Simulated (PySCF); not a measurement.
## A study: [closo-2-(Me)B5H4]2- (CH7B5, charge −2)

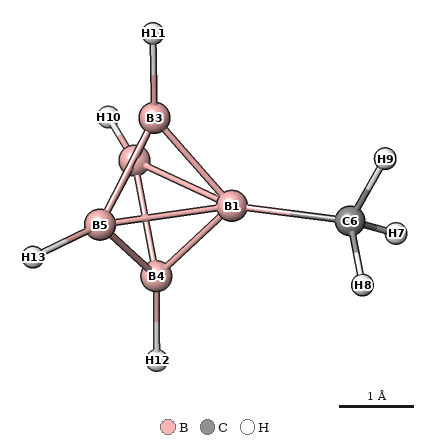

The molecule, with its atoms numbered as below. No frequency check shows the geometry to be a minimum.

Coordinates in Å:

```
B1       0.4568    0.0104   -0.0026
B2      -1.1629   -0.0045   -0.9314
B3      -0.6338    1.2331   -0.0004
B4      -0.6116   -1.2339    0.0002
B5      -1.1591   -0.0067    0.9334
C6       2.1253    0.0077   -0.0012
H7       2.5536   -0.5758   -0.8367
H8       2.5403   -0.4456    0.9164
H9       2.6048    1.0066   -0.0726
H10     -1.8231   -0.0116   -2.0421
H11     -0.6524    2.5467    0.0014
H12     -0.6085   -2.5497   -0.0019
H13     -1.8132   -0.0091    2.0466
```

## 1. Bonding charge

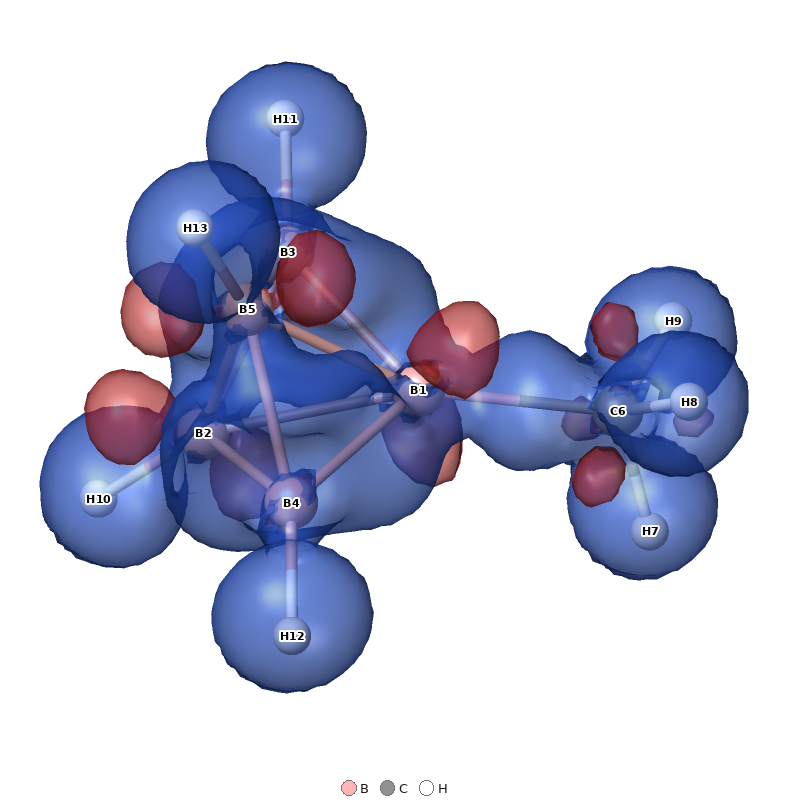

Deformation density (molecule less spherical, spin-averaged free atoms at the same positions), surfaces at ±0.07 e/Å³; blue: gain, red: loss.

Computed with PySCF, TPSSh/6-311+G**, geometry: GFN2-xTB. The highest occupied orbitals have positive energy: in the gas phase this ion holds its electrons only through the finite basis. This is a single-reference result, which may miss multireference character in this system.

**Describe the bonding that the map shows.**

The five largest and four smallest: C6–H8: +0.58 e/Å³ at the bond critical point (bond length 1.10 Å). C6–H7: +0.58 e/Å³ at the bond critical point (bond length 1.10 Å). C6–H9: +0.58 e/Å³ at the bond critical point (bond length 1.11 Å). B1–B3: +0.23 e/Å³ at the bond critical point (bond length 1.64 Å). B1–B4: +0.23 e/Å³ at the bond critical point (bond length 1.64 Å). B2–H10: +0.18 e/Å³ at the bond critical point (bond length 1.29 Å). B1–C6: +0.18 e/Å³ at the bond critical point (bond length 1.67 Å). B3–H11: +0.14 e/Å³ at the bond critical point (bond length 1.31 Å). B4–H12: +0.14 e/Å³ at the bond critical point (bond length 1.32 Å). In all, 3.3 electrons gather in the regions of gain relative to the promolecule of neutral atoms (this includes the anion's extra charge). A small or negative value marks a very polar bond, one between electron-rich atoms, whose free-atom densities already overlap strongly, a long bond to a heavier atom, or a closed-shell contact such as a hydrogen bond.

**Where do the Hirshfeld charges lie?**

The highest Hirshfeld charge is on H8 (−0.02 e), the lowest on B4 (−0.28 e).

```csv
atom,charge (e)
B1,−0.09
B2,−0.18
B3,−0.28
B4,−0.28
B5,−0.18
C6,−0.20
H7,−0.02
H8,−0.02
H9,−0.03
H10,−0.16
H11,−0.19
H12,−0.19
H13,−0.16
```

## 2. Bond critical points

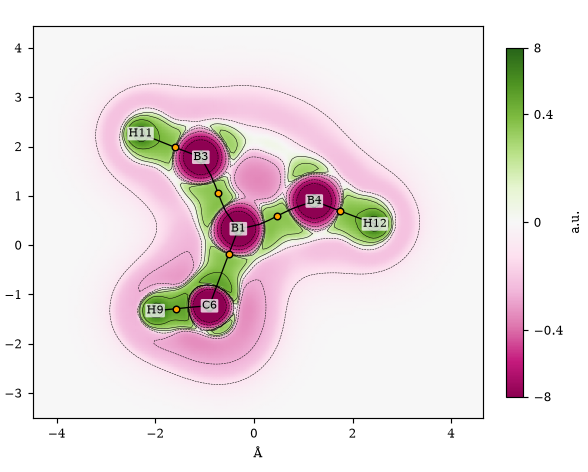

Negative Laplacian of the density (−∇²ρ) in the plane of B1, B3, B4, C6, H9, H11 and H12 (green positive, pink negative, colour scale in a.u., logarithmic beyond ±0.04), with bond paths and bond critical points (dots).

**Sort the bonds in the plane by the sign of ∇²ρ at their critical points.**

Concentrated (∇²ρ < 0): C6–H9 (−0.80 a.u.); B1–B3 (−0.22 a.u.); B1–B4 (−0.22 a.u.); B1–C6 (−0.03 a.u.); B3–H11 (−0.08 a.u.); B4–H12 (−0.08 a.u.). At none is it depleted.

**Where along B1–C6 does the critical point lie?**

0.54 Å from B1 and 1.13 Å from C6.

## 3. Electrostatic potential

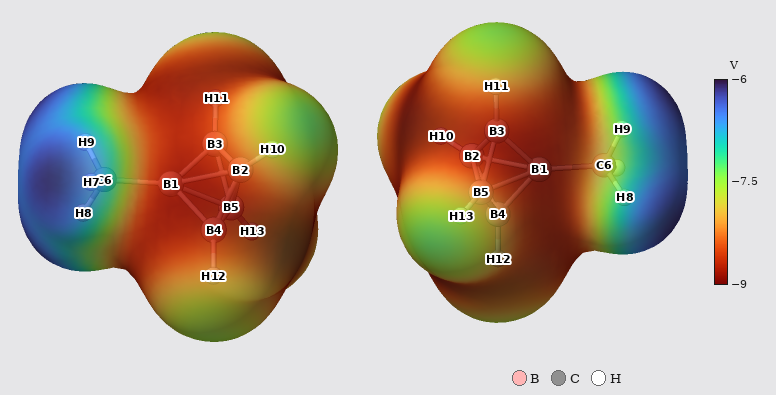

Electrostatic potential on the surface of electron density 0.001 a.u. (back view left, front view right).

**Where are the extremes of the potential on the surface?**

Highest: −6.09 V, 1.5 Å from H7, and at like points elsewhere. Further maxima include −7.28 V, 1.6 Å from H10, and at like points elsewhere. Lowest: −8.98 V, off the B2–B4 bond (2.4 to 2.5 Å from its atoms), and at like points elsewhere. The surface is sampled at points, so like sites can differ by a few per cent and only the strongest of them is named.

## 4. Localised orbitals

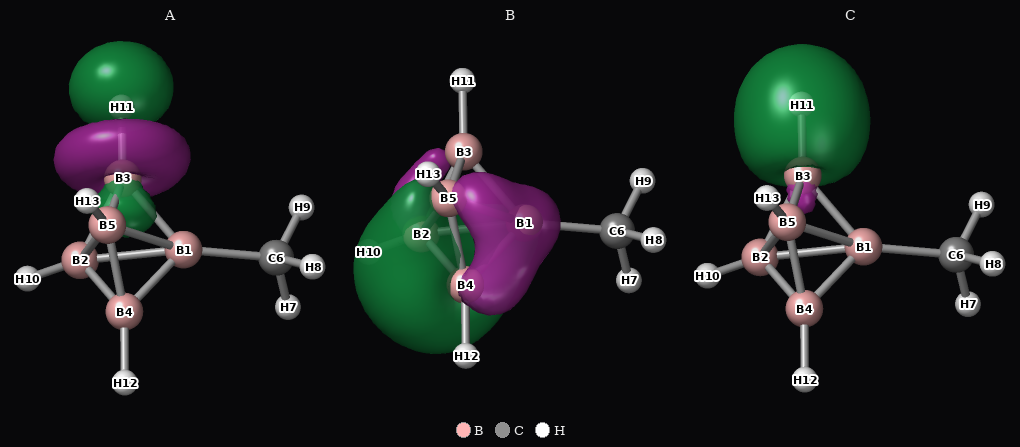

Intrinsic bond orbitals (IBO), occupied and valence-virtual; each surface holds about 85 % of the orbital's density. Energies are diagonal elements of the Fock matrix.

Method: TPSS/def2-TZVP; geometry: GFN2-xTB; program: PySCF. The basis has no diffuse functions, which an anion needs.

**Name the orbitals, with their atomic make-up and energies.**

By panel:
- A: σ* orbital B3–H11 (B3 54 %, H11 44 %; 18.4 eV)
- B: multicentre orbital mainly over B4, B2, B1 and B5 (B4 42 %, B2 41 %, B1 8 %; 1.2 eV)
- C: σ bond H11–B3 (H11 54 %, B3 45 %; 0.8 eV)

Time and hardware: of two timed runs behind this (inputs of 13 atoms), the shorter took 1.8 min of wall time and the longer 3.2 min, on one thread of Arm Neoverse N1. The hosts were shared, so the times are rough.
